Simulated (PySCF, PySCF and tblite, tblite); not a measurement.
# C₄H₉FO₂S: a path driven as pyramidal inversion, and NMR exchange

Aim: the barrier and rate of pyramidal inversion in C₄H₉FO₂S (`CC[S@](=O)COCF`), and what it does to NMR lines.

Programs: PySCF 2.14.0 with density-fitted response routines of our own, and tblite 0.8.0. All values are computed, except where a source is named. Atoms count from 0 throughout.

## (1) The molecule as given

17 atoms, charge 0, multiplicity 1; geometry from: force field or distance geometry start.

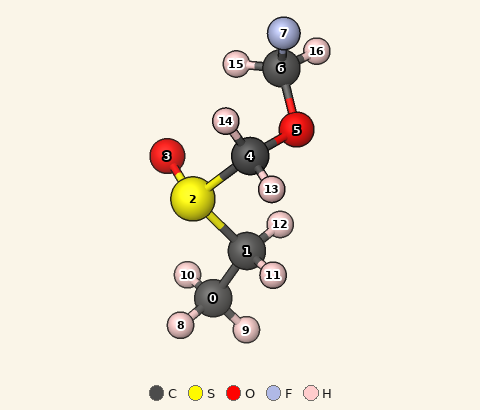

The starting geometry (carbon dark grey, sulfur yellow, oxygen red, fluorine light blue, hydrogen pink), atoms numbered.

## (2) GFN2-xTB relaxation, start minimum

What the job is given:

```
{"job": {"xc": "GFN2-xTB", "basis": "xTB", "kind": "relax"}, "charge": 0, "multiplicity": 1}
C      2.802600     0.119900     0.288200
C      1.380600    -0.434300     0.257600
S      0.449800     0.267300    -1.113200
O      0.144400     1.713400    -0.795900
C     -1.074500    -0.711500    -0.840500
O     -1.600000    -0.524200     0.459600
C     -2.560900     0.517400     0.490700
F     -3.629500     0.089500    -0.212400
H      3.329400    -0.102200    -0.642000
H      3.359000    -0.315900     1.119600
H      2.784200     1.208100     0.419500
H      1.415000    -1.528300     0.142100
H      0.869500    -0.204100     1.216000
H     -0.798300    -1.764400    -0.964000
H     -1.802400    -0.451300    -1.627100
H     -2.199900     1.454700     0.084400
H     -2.876100     0.677900     1.531500
```

On the command line:

```console
$ OMP_NUM_THREADS=1 python ens_run.py task.json out
```

The driver reads the study from task.json and runs its stages one after another.

Output:

```text
step      E/eV     max force
  0    -795.41037    2.471
  1    -795.54512    1.004
  2    -795.56711    0.320
  3    -795.57803    0.244
  4    -795.58723    0.254
  5    -795.59442    0.295
  6    -795.59831    0.186
  7    -795.60007    0.088
  8    -795.60128    0.091
  9    -795.60256    0.118
 10    -795.60378    0.124
 11    -795.60478    0.078
 12    -795.60560    0.071
 13    -795.60644    0.072
 14    -795.60734    0.102
 15    -795.60812    0.091
 16    -795.60868    0.051
 17    -795.60910    0.047
 18    -795.60954    0.052
 19    -795.61006    0.067
 20    -795.61059    0.061
 21    -795.61104    0.059
 22    -795.61149    0.062
 23    -795.61204    0.064
 24    -795.61272    0.072
 25    -795.61344    0.078
 26    -795.61407    0.061
 27    -795.61459    0.066
 28    -795.61508    0.057
 29    -795.61554    0.067
 30    -795.61593    0.053
 31    -795.61627    0.036
 32    -795.61659    0.047
 33    -795.61684    0.042
 34    -795.61701    0.031
 35    -795.61714    0.031
 36    -795.61733    0.038
 37    -795.61766    0.058
 38    -795.61811    0.072
 39    -795.61856    0.054
 40    -795.61891    0.059
 41    -795.61923    0.060
 42    -795.61964    0.065
 43    -795.62012    0.075
 44    -795.62065    0.058
 45    -795.62120    0.053
 46    -795.62189    0.067
 47    -795.62274    0.080
 48    -795.62356    0.074
 49    -795.62421    0.054
 50    -795.62484    0.058
 51    -795.62557    0.073
 52    -795.62652    0.102
 53    -795.62753    0.088
 54    -795.62827    0.085
 55    -795.62880    0.063
 56    -795.62935    0.068
 57    -795.63011    0.063
 58    -795.63064    0.034
 59    -795.63085    0.029
 60    -795.63092    0.026
 61    -795.63098    0.020
 62    -795.63107    0.018
 63    -795.63116    0.021
 64    -795.63124    0.023
 65    -795.63132    0.021
 66    -795.63141    0.019
 67    -795.63150    0.019
 68    -795.63157    0.018
 69    -795.63163    0.017
 70    -795.63168    0.018
 71    -795.63174    0.017
 72    -795.63179    0.014
 73    -795.63182    0.017
 74    -795.63187    0.019
 75    -795.63194    0.021
 76    -795.63201    0.021
 77    -795.63208    0.022
 78    -795.63214    0.021
 79    -795.63221    0.019
 80    -795.63230    0.020
 81    -795.63239    0.019
 82    -795.63248    0.024
 83    -795.63258    0.030
 84    -795.63268    0.025
 85    -795.63276    0.019
 86    -795.63281    0.012
 87    -795.63283    0.011
 88    -795.63285    0.009
 89    -795.63286    0.005
 90    -795.63287    0.004
 91    -795.63287    0.004
 92    -795.63287    0.004
 93    -795.63287    0.003
```

Gain 0.223 eV; displacement 0.28 Å root mean square.

## (3) Relaxed scan, inversion

What the job is given:

```
{"job": {"xc": "GFN2-xTB", "basis": "xTB", "coordinate": [["t", [4, 1, 3, 2], 0.3333333333333333], ["t", [1, 3, 4, 2], 0.3333333333333333], ["t", [3, 4, 1, 2], 0.3333333333333333]], "kind": "drive"}, "charge": 0, "multiplicity": 1}
C      2.639324     0.239966     0.406076
C      1.393098    -0.585498     0.162986
S      0.462696     0.143985    -1.265029
O      0.191341     1.535389    -0.891951
C     -1.129926    -0.800608    -0.890553
O     -1.577651    -0.530260     0.408165
C     -2.359371     0.597110     0.537881
F     -3.613071     0.364284     0.020161
H      3.323943     0.162305    -0.435792
H      3.152154    -0.093103     1.305789
H      2.362228     1.285061     0.529228
H      1.626002    -1.611051    -0.115928
H      0.728563    -0.570113     1.025331
H     -0.899259    -1.862589    -0.954243
H     -1.865120    -0.521551    -1.648764
H     -1.959336     1.472023     0.011722
H     -2.482614     0.786678     1.608901
```

Output:

```text
point  coordinate     E/eV
  0    -38.400     -795.50352
  1    -30.200     -795.10261
  2    -20.200     -794.48270
  3     -9.600     -793.73322
  4      2.400     -792.97620
  5     29.500     -794.97221
  6     37.600     -795.33368
  7     44.200     -795.43395
```

Hardware: 1 thread of Arm Neoverse N1, shared host.

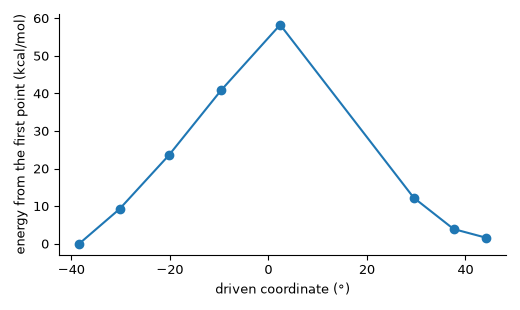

Energy along the scan.

## (4) Nudged elastic band, leg 1

The job, as its differences from that of step 3:

```diff
@@ -1,2 +1,2 @@
-{"job": {"xc": "GFN2-xTB", "basis": "xTB", "coordinate": [["t", [4, 1, 3, 2], 0.3333333333333333], ["t", [1, 3, 4, 2], 0.3333333333333333], ["t", [3, 4, 1, 2], 0.3333333333333333]], "kind": "drive"}, "charge": 0, "multiplicity": 1}
+{"job": {"xc": "GFN2-xTB", "basis": "xTB", "kind": "neb"}, "charge": 0, "multiplicity": 1}
 C      2.639324     0.239966     0.406076
```

Output:

```text
image   E - E0 / eV
  0       0.0000
  1       0.0328
  2       0.1185
  3      10.0248
  4       0.2516
  5       0.0764
  6       0.0480
```

Hardware: 1 thread of Arm Neoverse N1, shared host.

The run did not converge, so its numbers are no properties of the molecule.

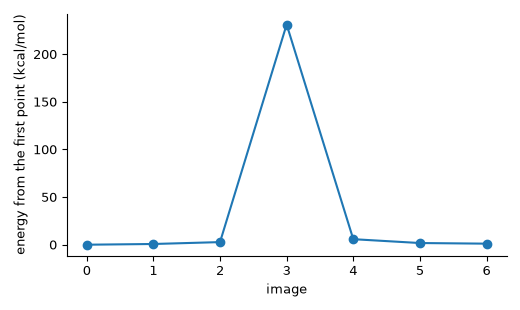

Energy along the band.

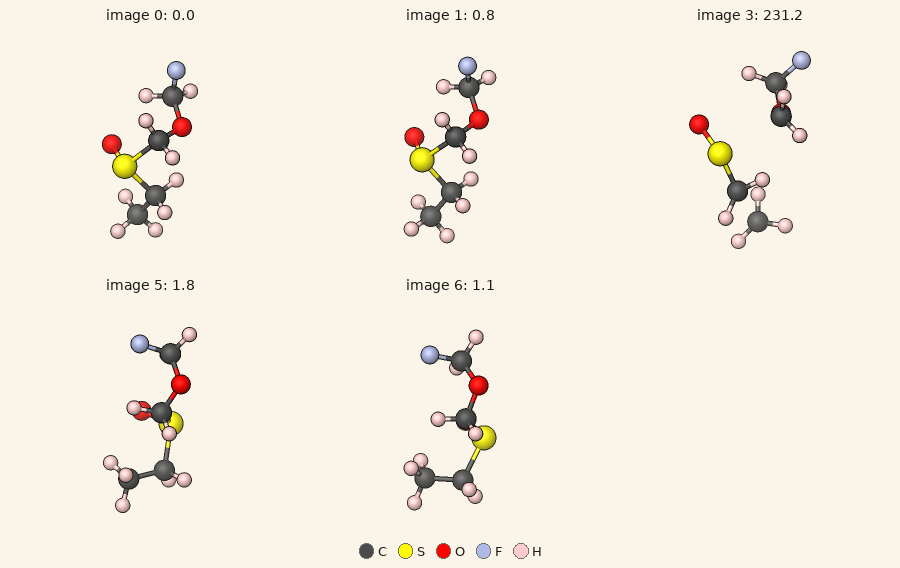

Images along the band, with energies in kcal/mol.

## (5) Saddle search, leg 1

What the job is given:

```
{"job": {"xc": "GFN2-xTB", "basis": "xTB", "kind": "saddle"}, "charge": 0, "multiplicity": 1}
C      3.032564     0.116120     0.000373
C      1.848032    -0.566206     0.616729
S      0.304304     0.236668    -0.094476
O      0.375328     1.759601    -0.337823
C     -1.238545    -0.653036    -0.623973
O     -2.323535    -0.683492     0.238581
C     -3.092007     0.476526     0.283145
F     -3.892594     0.545164    -0.821362
H      3.001530     0.028275    -1.078132
H      3.944176    -0.347592     0.380530
H      3.045782     1.171637     0.264965
H      1.701009    -1.593077     0.310085
H      1.879071    -0.494249     1.720047
H     -0.889569    -1.667938    -0.753925
H     -1.473974    -0.137744    -1.554727
H     -2.474797     1.385901     0.289501
H     -3.746776     0.423441     1.160462
```

Output:

```text
step      E/eV     max force
  0    -792.97620   1.6031
  1    -793.05752   0.8011
  2    -793.09032   0.3701
  3    -793.09463   0.1861
  4    -793.09809   0.2939
  5    -793.10301   0.1707
  6    -793.10688   0.0850
  7    -793.10845   0.1092
  8    -793.10904   0.1581
  9    -793.10916   0.1572
 10    -793.10868   0.2159
 11    -793.11075   0.0073
 12    -793.11080   0.0104
 13    -793.11080   0.0014
lowest wavenumbers (cm-1): -1068.3 28.1 37.7 63.8 106.9 145.7
```

Point group C1; 1 imaginary mode, 1068i cm⁻¹, carried by S2, O3, C4, C1. It was not shown to link both ends.

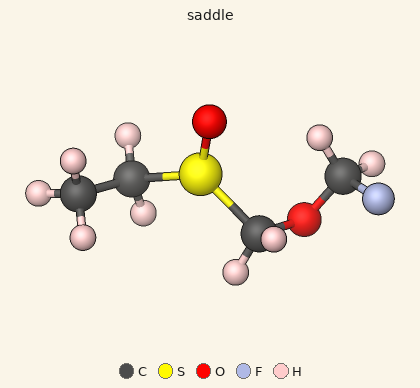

The saddle point.

## (6) Shieldings, start: PBE0/pcSseg-1 in acetonitrile

What the job is given:

```
{"job": {"kind": "nmr", "xc": "PBE0", "basis": "pcSseg-1", "solvent": "acetonitrile", "pop": false}, "charge": 0, "multiplicity": 1}
C      2.639324     0.239966     0.406076
C      1.393098    -0.585498     0.162986
S      0.462696     0.143985    -1.265029
O      0.191341     1.535389    -0.891951
C     -1.129926    -0.800608    -0.890553
O     -1.577651    -0.530260     0.408165
C     -2.359371     0.597110     0.537881
F     -3.613071     0.364284     0.020161
H      3.323943     0.162305    -0.435792
H      3.152154    -0.093103     1.305789
H      2.362228     1.285061     0.529228
H      1.626002    -1.611051    -0.115928
H      0.728563    -0.570113     1.025331
H     -0.899259    -1.862589    -0.954243
H     -1.865120    -0.521551    -1.648764
H     -1.959336     1.472023     0.011722
H     -2.482614     0.786678     1.608901
```

Output:

```text
coarse grid: 14808 points
cycle   1  E = -805.3596508391  dE =  1.204e+00  |g| = 1.048e+00  |ddm| = 3.659e+00
cycle   2  E = -804.8843587841  dE =  4.753e-01  |g| = 1.874e+00  |ddm| = 2.490e+00
cycle   3  E = -805.5423243061  dE = -6.580e-01  |g| = 2.526e-01  |ddm| = 1.998e+00
cycle   4  E = -805.5537345467  dE = -1.141e-02  |g| = 8.745e-02  |ddm| = 2.519e-01
cycle   5  E = -805.5550308998  dE = -1.296e-03  |g| = 1.599e-02  |ddm| = 6.646e-02
cycle   6  E = -805.5550721679  dE = -4.127e-05  |g| = 6.820e-03  |ddm| = 1.410e-02
cycle   7  E = -805.5550806161  dE = -8.448e-06  |g| = 1.275e-03  |ddm| = 4.410e-03
final grid: 138952 points
cycle   8  E = -805.6330775950  dE = -3.242e-05  |g| = 1.391e-02  |ddm| = 2.864e-02
cycle   9  E = -805.6330298715  dE =  4.772e-05  |g| = 2.110e-02  |ddm| = 2.489e-02
cycle  10  E = -805.6331147790  dE = -8.491e-05  |g| = 2.508e-03  |ddm| = 1.621e-02
cycle  11  E = -805.6331159445  dE = -1.165e-06  |g| = 2.663e-04  |ddm| = 1.978e-03
cycle  12  E = -805.6331159519  dE = -7.482e-09  |g| = 1.677e-04  |ddm| = 3.010e-04
cycle  13  E = -805.6331159572  dE = -5.209e-09  |g| = 3.203e-05  |ddm| = 1.527e-04
cycle  14  E = -805.6331159573  dE = -1.814e-10  |g| = 1.204e-05  |ddm| = 2.926e-05
converged SCF energy = -805.6331159573

GIAO shielding tensors (ppm)
atom      isotropic    diamagn.    paramagn.     s11        s22        s33       span
  0 C      178.755     246.664     -67.909    168.490    178.116    189.658     21.167
  1 C      138.319     256.132    -117.814    107.871    132.846    174.239     66.368
  2 S      146.610    1054.808    -908.198    -18.289    100.812    357.308    375.596
  3 O      331.492     401.334     -69.842    137.212    355.324    501.941    364.730
  4 C      103.340     252.934    -149.594     86.753     97.217    126.050     39.297
  5 O      248.884     397.997    -149.113    168.593    276.413    301.648    133.055
  6 C       77.737     244.724    -166.986     58.044     77.615     97.553     39.510
  7 F      360.756     470.551    -109.795    239.210    376.547    466.510    227.301
  8 H       30.477      28.154       2.324     25.812     27.871     37.748     11.936
  9 H       30.042      27.720       2.322     25.218     27.255     37.653     12.434
 10 H       30.185      30.082       0.102     25.192     30.211     35.151      9.959
 11 H       29.419      31.968      -2.549     24.392     28.669     35.195     10.803
 12 H       27.992      34.064      -6.072     22.630     28.358     32.989     10.358
 13 H       27.450      30.701      -3.251     24.535     26.102     31.713      7.178
 14 H       26.235      30.306      -4.070     21.471     27.191     30.044      8.574
 15 H       25.256      30.321      -5.065     18.005     27.287     30.477     12.472
 16 H       25.939      28.679      -2.740     21.122     26.691     30.004      8.882
```

Wall time 48 s (1 thread of Arm Neoverse N1, shared host); peak memory 0.95 GiB.

In short: HOMO -6.75 eV, LUMO 0.62 eV; dipole 4.06 D.

## (7) Shieldings, saddle of leg 1: PBE0/pcSseg-1 in acetonitrile

What the job is given:

```
{"job": {"kind": "nmr", "xc": "PBE0", "basis": "pcSseg-1", "solvent": "acetonitrile", "pop": false}, "charge": 0, "multiplicity": 1}
C      2.963740    -0.115164    -0.104245
C      1.739698    -0.335901     0.744934
S      0.239493     0.491350    -0.000844
O      0.116705     1.999349     0.045384
C     -1.122734    -0.523199    -0.810215
O     -2.160463    -0.782484     0.049333
C     -2.981383     0.301886     0.315968
F     -3.752354     0.586455    -0.778734
H      2.846958    -0.572834    -1.083220
H      3.831687    -0.550330     0.388746
H      3.135644     0.950342    -0.234931
H      1.424580    -1.373076     0.798729
H      1.838705     0.096235     1.738108
H     -0.640178    -1.460959    -1.066372
H     -1.413400     0.063349    -1.684521
H     -2.411225     1.210669     0.553384
H     -3.655474     0.014312     1.128496
```

Output:

```text
coarse grid: 14808 points
cycle   1  E = -805.2936241839  dE =  1.195e+00  |g| = 1.051e+00  |ddm| = 3.633e+00
cycle   2  E = -804.8242845233  dE =  4.693e-01  |g| = 1.859e+00  |ddm| = 2.587e+00
cycle   3  E = -805.4856432634  dE = -6.614e-01  |g| = 2.154e-01  |ddm| = 2.048e+00
cycle   4  E = -805.4932324648  dE = -7.589e-03  |g| = 9.289e-02  |ddm| = 2.148e-01
cycle   5  E = -805.4946312964  dE = -1.399e-03  |g| = 1.635e-02  |ddm| = 6.427e-02
cycle   6  E = -805.4946813333  dE = -5.004e-05  |g| = 5.605e-03  |ddm| = 1.669e-02
cycle   7  E = -805.4946870068  dE = -5.673e-06  |g| = 1.449e-03  |ddm| = 4.095e-03
final grid: 138952 points
cycle   8  E = -805.5723437260  dE = -3.058e-05  |g| = 1.379e-02  |ddm| = 2.403e-02
cycle   9  E = -805.5723007918  dE =  4.293e-05  |g| = 2.051e-02  |ddm| = 2.373e-02
cycle  10  E = -805.5723795242  dE = -7.873e-05  |g| = 2.362e-03  |ddm| = 1.534e-02
cycle  11  E = -805.5723805781  dE = -1.054e-06  |g| = 2.587e-04  |ddm| = 1.878e-03
cycle  12  E = -805.5723805849  dE = -6.705e-09  |g| = 1.644e-04  |ddm| = 2.957e-04
cycle  13  E = -805.5723805899  dE = -5.071e-09  |g| = 2.988e-05  |ddm| = 1.523e-04
cycle  14  E = -805.5723805901  dE = -1.558e-10  |g| = 1.056e-05  |ddm| = 2.863e-05
converged SCF energy = -805.5723805901

GIAO shielding tensors (ppm)
atom      isotropic    diamagn.    paramagn.     s11        s22        s33       span
  0 C      167.702     247.554     -79.852    142.812    174.614    185.679     42.867
  1 C      117.283     253.276    -135.993     88.409     94.271    169.171     80.762
  2 S      225.447    1059.893    -834.446     70.406    186.663    419.273    348.867
  3 O      380.265     401.766     -21.501    139.014    215.429    786.354    647.340
  4 C       84.934     251.913    -166.979     51.433     80.221    123.147     71.714
  5 O      194.670     397.287    -202.617    138.436    159.629    285.944    147.508
  6 C       79.690     244.200    -164.510     58.283     78.096    102.692     44.409
  7 F      369.495     470.740    -101.246    264.734    379.550    464.199    199.464
  8 H       30.070      29.327       0.743     26.263     28.813     35.135      8.872
  9 H       30.011      26.482       3.528     25.129     27.090     37.813     12.685
 10 H       29.547      29.073       0.475     25.703     29.020     33.918      8.216
 11 H       28.012      32.279      -4.267     23.192     28.201     32.643      9.451
 12 H       26.786      30.907      -4.121     21.343     28.039     30.976      9.632
 13 H       26.057      30.996      -4.939     20.916     27.878     29.376      8.461
 14 H       24.857      30.759      -5.902     18.665     26.990     28.915     10.249
 15 H       25.330      29.817      -4.487     21.273     25.972     28.747      7.474
 16 H       25.739      27.016      -1.277     21.427     25.758     30.032      8.605
```

Wall time 47 s (1 thread of Arm Neoverse N1, shared host); peak memory 0.96 GiB.

Key values: HOMO -5.24 eV, LUMO -0.83 eV; dipole 5.93 D.

## (8) Shieldings, end: PBE0/pcSseg-1 in acetonitrile

What the job is given:

```
{"job": {"kind": "nmr", "xc": "PBE0", "basis": "pcSseg-1", "solvent": "acetonitrile", "pop": false}, "charge": 0, "multiplicity": 1}
C      2.212736     0.177396    -0.528905
C      1.811514    -0.534476     0.744032
S      0.142621     0.041669     1.348150
O      0.077745     1.470366     1.025331
C     -0.850541    -0.818266     0.001401
O     -2.220071    -0.589272     0.213381
C     -2.687778     0.616171    -0.259852
F     -2.747682     0.592851    -1.636119
H      1.739791    -0.263304    -1.403040
H      3.290416     0.140281    -0.668508
H      1.911541     1.222327    -0.454446
H      1.758873    -1.615242     0.642258
H      2.493081    -0.284123     1.556239
H     -0.688268    -1.889758     0.105128
H     -0.526567    -0.455460    -0.976473
H     -2.055288     1.471334     0.009616
H     -3.712079     0.735930     0.105582
```

Output:

```text
coarse grid: 14808 points
cycle   1  E = -805.3564605097  dE =  1.198e+00  |g| = 1.053e+00  |ddm| = 3.654e+00
cycle   2  E = -804.8647996194  dE =  4.917e-01  |g| = 1.897e+00  |ddm| = 2.490e+00
cycle   3  E = -805.5399559699  dE = -6.752e-01  |g| = 2.607e-01  |ddm| = 2.001e+00
cycle   4  E = -805.5522576751  dE = -1.230e-02  |g| = 8.709e-02  |ddm| = 2.570e-01
cycle   5  E = -805.5535585264  dE = -1.301e-03  |g| = 1.404e-02  |ddm| = 6.429e-02
cycle   6  E = -805.5535896731  dE = -3.115e-05  |g| = 6.047e-03  |ddm| = 1.286e-02
cycle   7  E = -805.5535968140  dE = -7.141e-06  |g| = 1.143e-03  |ddm| = 4.339e-03
final grid: 138952 points
cycle   8  E = -805.6309091252  dE = -2.791e-05  |g| = 1.457e-02  |ddm| = 2.761e-02
cycle   9  E = -805.6308527672  dE =  5.636e-05  |g| = 2.244e-02  |ddm| = 2.635e-02
cycle  10  E = -805.6309503621  dE = -9.759e-05  |g| = 2.589e-03  |ddm| = 1.736e-02
cycle  11  E = -805.6309515977  dE = -1.236e-06  |g| = 2.922e-04  |ddm| = 2.040e-03
cycle  12  E = -805.6309516086  dE = -1.088e-08  |g| = 1.633e-04  |ddm| = 3.275e-04
cycle  13  E = -805.6309516135  dE = -4.925e-09  |g| = 3.658e-05  |ddm| = 1.501e-04
cycle  14  E = -805.6309516137  dE = -2.437e-10  |g| = 1.196e-05  |ddm| = 3.281e-05
converged SCF energy = -805.6309516137

GIAO shielding tensors (ppm)
atom      isotropic    diamagn.    paramagn.     s11        s22        s33       span
  0 C      185.913     249.381     -63.468    172.997    184.726    200.015     27.018
  1 C      139.092     255.401    -116.309    112.869    131.473    172.934     60.065
  2 S      175.552    1054.653    -879.101      9.494    142.629    374.534    365.040
  3 O      325.660     401.258     -75.598    142.190    323.269    511.522    369.332
  4 C       97.593     254.518    -156.924     76.217     90.604    125.960     49.742
  5 O      246.159     394.013    -147.854    179.268    257.044    302.167    122.899
  6 C       79.990     241.887    -161.897     58.949     79.132    101.888     42.938
  7 F      367.224     474.425    -107.201    248.463    385.536    467.672    219.210
  8 H       30.726      31.225      -0.500     25.353     29.159     37.665     12.312
  9 H       30.430      27.975       2.455     25.131     27.514     38.646     13.515
 10 H       29.598      31.099      -1.500     24.556     30.061     34.177      9.621
 11 H       29.151      31.604      -2.453     26.038     27.118     34.296      8.258
 12 H       28.757      30.229      -1.472     23.234     27.901     35.135     11.901
 13 H       27.250      31.285      -4.035     22.486     29.089     30.176      7.690
 14 H       26.331      33.374      -7.042     20.283     26.784     31.926     11.643
 15 H       25.092      29.755      -4.663     19.451     26.257     29.567     10.116
 16 H       26.033      26.242      -0.209     21.486     26.064     30.549      9.063
```

Run time: 48 s. Hardware: 1 thread of Arm Neoverse N1, shared host; peak memory 0.95 GiB.

In short: HOMO -6.85 eV, LUMO 0.76 eV; dipole 4.35 D.

(Continued in part 2 of 2.)
